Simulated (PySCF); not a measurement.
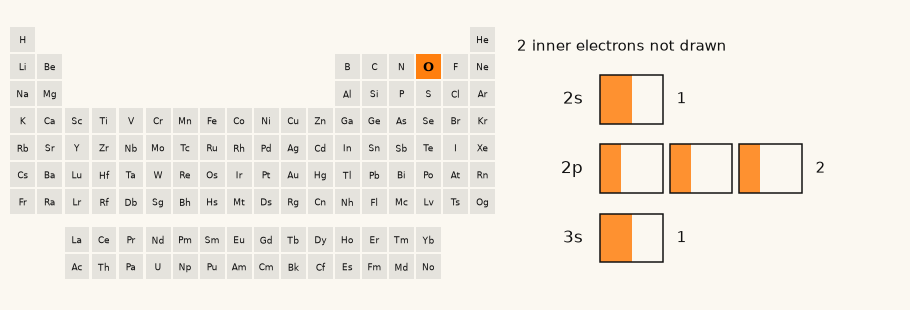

*Left, the place of oxygen in the periodic table; right, the outer shells of the nominal configuration: a box for each of the 2l + 1 orbitals, shaded by the share of the shell that is filled, with the electron count at the right.*

O²⁺: atomic calculation

System: O²⁺, configuration 1s2 2s1 2p2 3s1, multiplicity 5.
Method: unrestricted r2SCAN0, aug-cc-pVQZ plus 1 even-tempered diffuse shell per l, non-relativistic, point nucleus (PySCF).

The input:
```python
from pyscf import gto, scf, dft, mp, cc
import basis_set_exchange as bse
mol = gto.M(atom="O 0 0 0", charge=2, spin=4, symmetry="D2h",
            basis=gto.basis.parse(bse.get_basis("aug-cc-pVQZ", elements=["O"], fmt="nwchem", augment_diffuse=1)))
mf = dft.UKS(mol, xc="HYB_MGGA_XC_R2SCAN0")
mf.irrep_nelec = {'Ag': (3, 1), 'B1u': (1, 0), 'B2u': (1, 0)}
mf.kernel()
```

The script is an equivalent of what the driver set up; the driver started from orbitals of its own, so the log can be shorter than this script's would be, and it computed the properties (radii, ⟨L²⟩, response) afterwards. It held the occupations shell by shell, which the script's counts by irreducible representation don't always enforce.

Log (extracts):
```
damping factor = 0
level_shift factor = 0
DIIS = <class 'pyscf.scf.diis.CDIIS'>
diis_start_cycle = 1
diis_space = 10
diis_damp = 0
SCF conv_tol = 1e-09
SCF conv_tol_grad = None
number electrons alpha = 5  beta = 1
XC functionals = HYB_MGGA_XC_R2SCAN0
    M. Bursch, H. Neugebauer, S. Ehlert, and S. Grimme.,  J. Chem. Phys. 156, 134105 (2022)
cycle= 1 E= -71.7430000649941  delta_E= -0.00225  |g|= 0.00895  |ddm|= 0.183
cycle= 2 E= -71.7430668213341  delta_E= -6.68e-05  |g|= 0.00179  |ddm|= 0.0196
cycle= 3 E= -71.7430753672672  delta_E= -8.55e-06  |g|= 0.000453  |ddm|= 0.00695
cycle= 4 E= -71.743076064352  delta_E= -6.97e-07  |g|= 2.32e-05  |ddm|= 0.0024
cycle= 5 E= -71.743076065439  delta_E= -1.09e-09  |g|= 2.89e-06  |ddm|= 0.000127
cycle= 6 E= -71.7430760654514  delta_E= -1.24e-11  |g|= 1.49e-07  |ddm|= 2.73e-05
converged SCF energy = -71.7430760654514  <S^2> = 6.0000109  2S+1 = 5.0000044
```

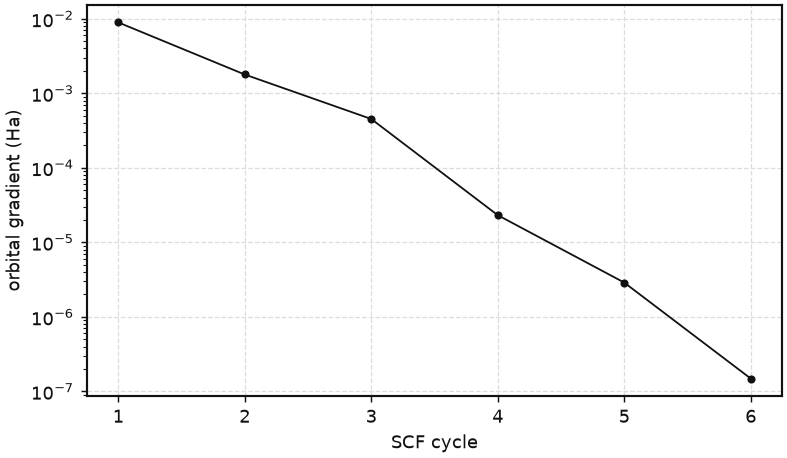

*Convergence: orbital gradient against the SCF cycle.*

The residual falls at every step. It goes from 0.0089 to 1.5×10⁻⁷ in 6 steps.

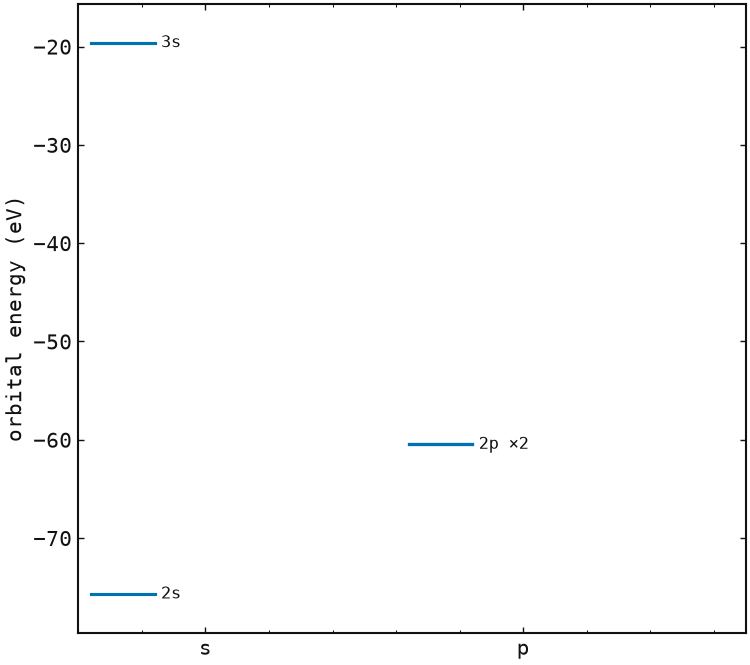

*Orbital energies of the mean field, from the top down to −75.7 eV, by angular momentum, α spin at the left of each column and β at the right; ×n counts the orbitals under one label. Empty levels that the record names by l alone aren't drawn.*

The highest filled orbital is 3s α at −19.6 eV, the lowest empty one p α at −52.5 eV.

Key numbers:

- outcome: converged
- total energy: −71.743076 hartree
- kinetic energy: 71.659832 hartree
- ⟨S²⟩: 6.000
- ⟨L²⟩: 2.01
- SCF iterations: 6
- hardware: 1 CPU thread, shared host
- CPU time: 3.9 s (integrals apart)

Remarks:

The driver held the occupations shell by shell, and empty p levels lie below the filled 3s. This is not the ground configuration of the species.
